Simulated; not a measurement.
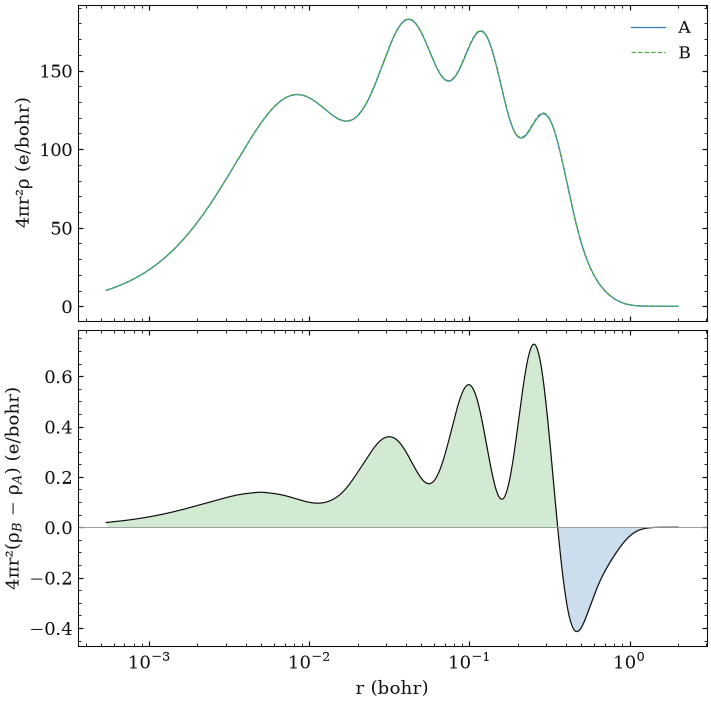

Np³⁰⁺ (Z = 93, 63 electrons) in [Kr] 4d10 4f14 5s2 5p1 was computed by two methods: Slater X-alpha with alpha = 0.667; Slater X-alpha with alpha = 0.775. Both runs are scalar-relativistic and spherical. Computed with the in-house radial solver.

The plot shows both radial densities and the radial density of run B less that of run A; on the logarithmic r axis, areas aren't charges.

A is Slater X-alpha with alpha = 0.667 and B is Slater X-alpha with alpha = 0.775.

How do the two densities differ?

B holds 0.13 electrons more than A where the difference is positive (most at r = 0.25 bohr) and as many fewer where it is negative (most at r = 0.47 bohr), out of 63 electrons.

Run times: of two timed runs behind this, the shorter needed 0.11 s of wall time and the longer 0.12 s, on one thread (processor not recorded).
